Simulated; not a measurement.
# Layer-resolved density of states of honeycomb AlN under 2H-MoS₂

The density of states of honeycomb AlN under 2H-MoS₂, projected onto the atoms of each layer (PBE-D3(BJ), 18 × 18 k-points in the plane). Symbols along the top name the layers, the dashed line is the valence edge. The brightest or darkest 1 % of values share one colour.

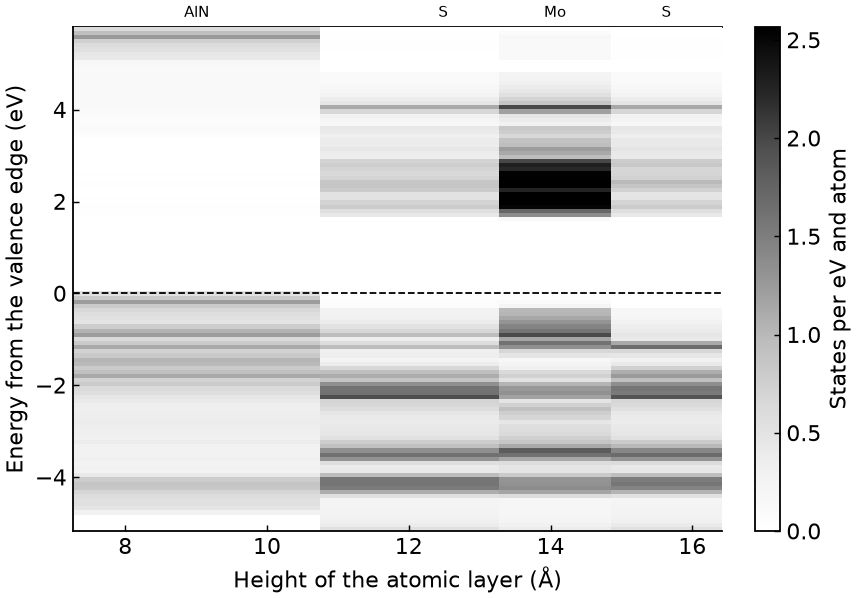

On this mesh of k-points the gap is 1.56 eV, and no layer has states in it. In the top 1 eV of the valence band the Mo layer at 14.1 Å has the most states per atom (0.92 per eV), in the lowest 1 eV of the conduction band the Mo layer at 14.1 Å (2.05). Both sheets share one cell in the plane, so at least one of them is strained.

Values given without a source come from calculations.

Cost of the run (SCF, bands and DOS, PBE-D3(BJ), AlMoS2N, 5 atoms, k-mesh 18×18×1, cutoff 420 eV): 46 s of wall time on 2 threads of Intel Xeon at 2.50GHz (Skylake/Cascade Lake), shared host.
